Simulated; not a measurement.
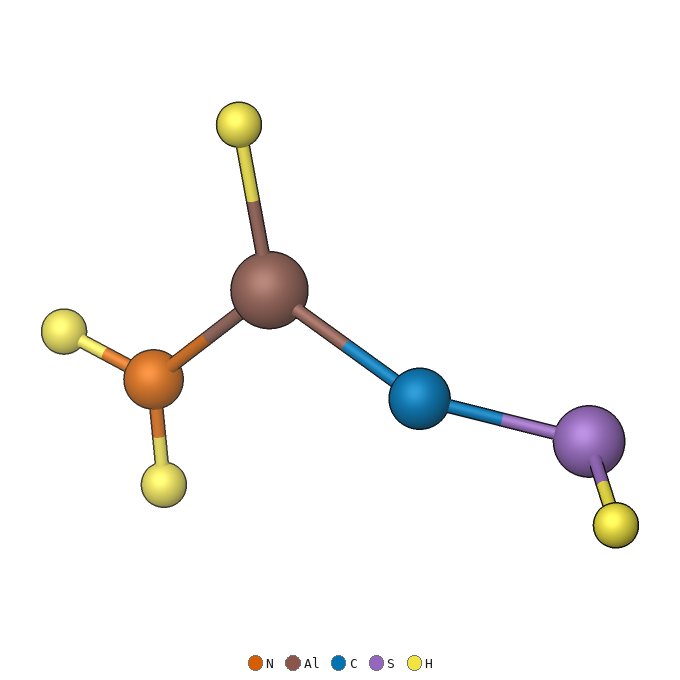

Ball-and-stick drawing of a structure. Every bond is drawn as one stick, whatever its order.

The computed structure is the end point of a PBE0-D4/def2-TZVP optimisation. No frequency run is at hand to confirm it as a minimum.

What is the molecular formula?

Answer. CH4AlNS, 8 atoms: 1 carbon, 4 hydrogen, 1 aluminium, 1 nitrogen and 1 sulfur.

How many sets of symmetry-equivalent atoms are there?

Answer. 8: 1 N, 1 Al, 1 C, 1 S, 1 H, 1 H, 1 H, 1 H.

Which point group does it belong to?

Answer. C1.

The parts below concern this one geometry. Atoms keep their numbers from picture to picture.

**Electronic properties**

No frequency run is at hand to confirm it as a minimum. Properties computed with RKS PBE0-D4/def2-TZVPP.

Give the dispersion correction at this level.

Answer. −12.7 kJ/mol.

Give the LUMO energy (Kohn–Sham orbital) at this level.

Answer. −2.45 eV.

Estimate the HOMO energy (Kohn–Sham orbital).

Answer. −5.82 eV.

**Dipole moment**

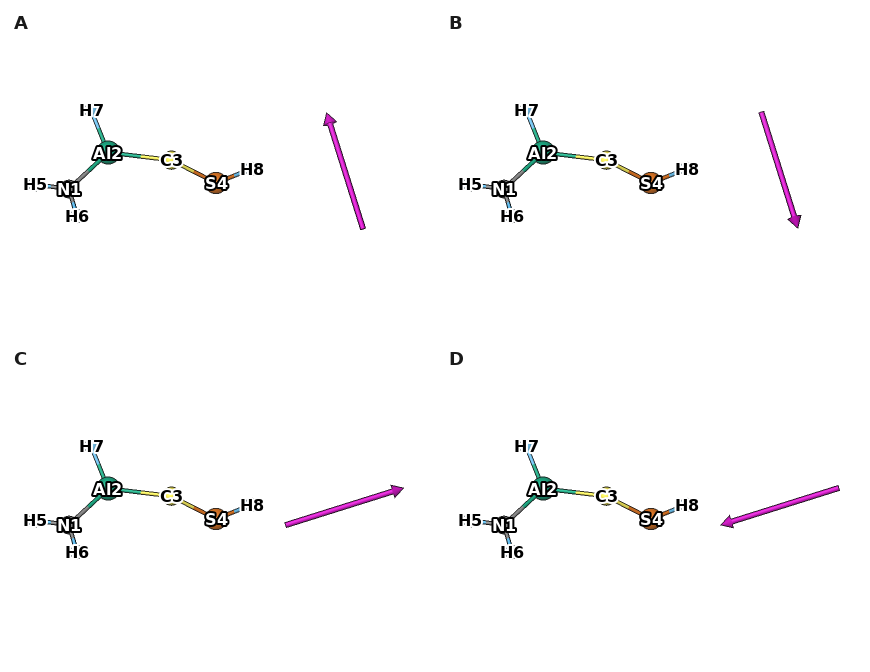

The same molecule four times, each with an arrow. No frequency run is at hand to confirm it as a minimum. Properties computed with RKS PBE0-D4/def2-TZVP.

Which arrow points along the dipole moment, from the negative to the positive end?

Answer. B. The dipole moment is 1.37 D; it points from the side of H7 to the side of S4, H6, H8 (the outermost atoms at the two ends).

**Charges**

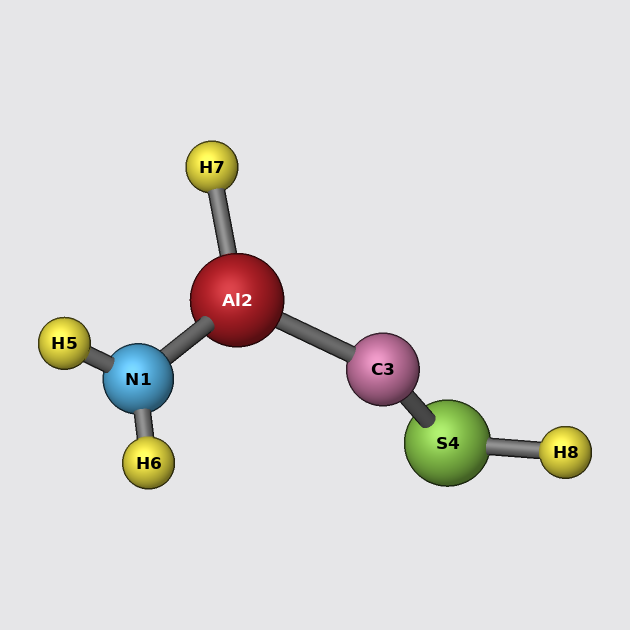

The questions are on Mulliken charges. No frequency run is at hand to confirm it as a minimum. Properties computed with RKS PBE0-D4/def2-TZVP.

Which atom carries the highest charge (most positive or least negative)?

Answer. Al2 (0.45 e).

And the lowest?

Answer. N1 (−0.66 e).

List the Mulliken charges.

| atom | value (e) |
| --- | --- |
| N1 | −0.66 |
| Al2 | 0.45 |
| C3 | −0.27 |
| S4 | 0.01 |
| H5 | 0.24 |
| H6 | 0.23 |
| H7 | −0.10 |
| H8 | 0.11 |

Mulliken values depend strongly on the basis set and can even reverse the polarity of a bond.

Wall time of the runs with 8 atoms in the input: PBE0-D4/def2-TZVPP, 3.5 s; PBE0-D4/def2-TZVP, 69 s. They ran on 2 threads of Arm Neoverse V2. Launch command: `dft run in.yaml --threads 2 --pin off --events-out ev --progress --plain --max-ram 4352MiB`. The times give a sense of scale, and aren't a controlled comparison. The hosts were shared, so the times are rough. The program was a development build.
